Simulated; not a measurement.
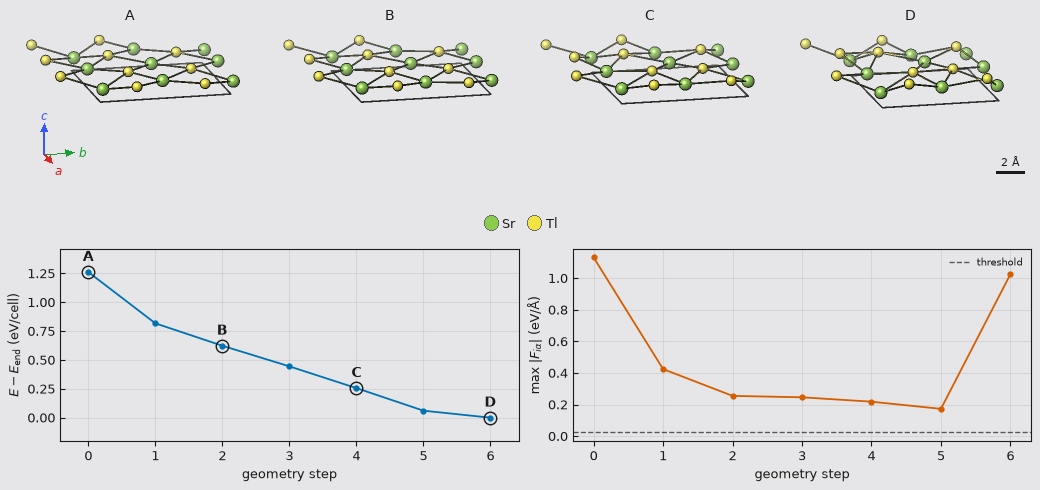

Frames of a relaxation of a free-standing layer of SrTl (a generated structure, set up in P1) (coarse preliminary run), marked on the history of the run. A ball-and-stick model of the cell of the calculation, outlined in the plane, without the vacuum, seen slightly off an axis.

The calculation used DFT PBE, scalar-relativistic, plane waves, PAW. Set-up: plane-wave cutoff 420 eV; k-point mesh 2 × 2 × 1; occupations gaussian; smearing width 0.2 eV; no spin polarisation; cell and atoms relaxed; force threshold 0.025 eV/Å; at most 60 steps.

Q: Describe the path.

A: The run was cut off at its time limit before the relaxation converged, so the last structure is only a point on the way. A Tl atom moves most relative to the cell and the layer's centre: 0.92 Å at 66° to the normal (+c side). By element the largest moves are Tl 0.92 Å, Sr 0.83 Å. In the plane the drawn cell goes a 9.682 → 9.837 Å (+1.6 %), b 9.697 → 8.634 Å (−11.0 %). Among the contacts that change: Tl–Tl 4.672 → 2.816 Å, Tl–Tl 4.633 → 2.934 Å, Sr–Tl 2.951 → 3.436 Å, Sr–Tl 3.260 → 3.649 Å. New bonds form, among them: Tl–Tl (4.67 → 2.82 Å). Bond angles that change, for instance: Sr–Tl–Sr 173.3° → 133.3°, Sr–Tl–Sr 89.1° → 127.1°, Sr–Tl–Sr 86.3° → 119.5°. After 6 geometry steps the energy has fallen by 1.262 eV per cell of the calculation. Largest force component: 1.1 eV/Å at the start, 1 eV/Å at the end. The program noted that it reset the height of the cell. Cost: 6.3 min on 1 thread of Arm Neoverse V1, on a shared host, peak memory 1.7 GiB. From step 0 to 2: a Sr atom moves most (0.39 Å), energy −0.639 eV per cell of the calculation. From step 2 to 4: a Tl atom moves most (0.37 Å), energy −0.367 eV per cell of the calculation. From step 4 to 6: a Tl atom moves most (0.35 Å), energy −0.256 eV per cell of the calculation.

```
step  E − E(0), meV/atom  largest force component, eV/Å
   0                0.00                         1.1311
   1              -55.55                         0.4246
   2              -79.82                         0.2551
   3             -102.15                         0.2461
   4             -125.72                         0.2183
   5             -150.16                         0.1731
   6             -157.73                         1.0255
```
